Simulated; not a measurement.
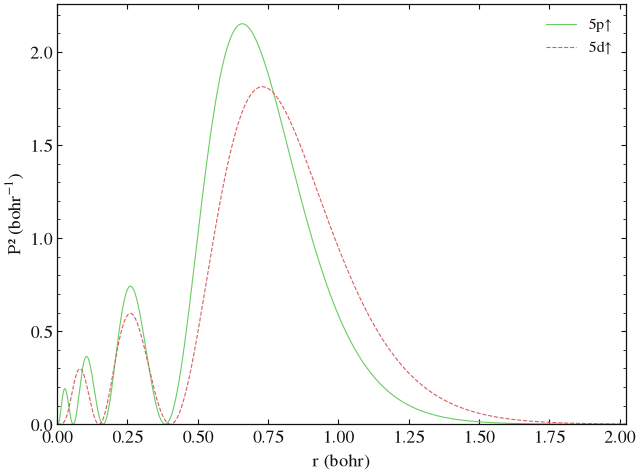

System: Am¹⁶⁺ (Z = 95, 79 electrons), configuration [Xe] 4f14 5d10 6s1 (high spin). Method: scalar-relativistic Kohn-Sham, PBE, spin-polarised, spherical densities, finite nucleus; computed with the in-house radial solver.

The plot shows the radial probability densities P² of 5p up and 5d up.

### Read the plot.

5p up: outer maximum at 0.658 bohr, ⟨r⟩ = 0.690 bohr, 3 nodes, eigenvalue −521.0 eV; 5d up: outer maximum at 0.730 bohr, ⟨r⟩ = 0.778 bohr, 2 nodes, eigenvalue −393.8 eV.

The run behind this took 9.1 s of wall time on one thread (processor not recorded).
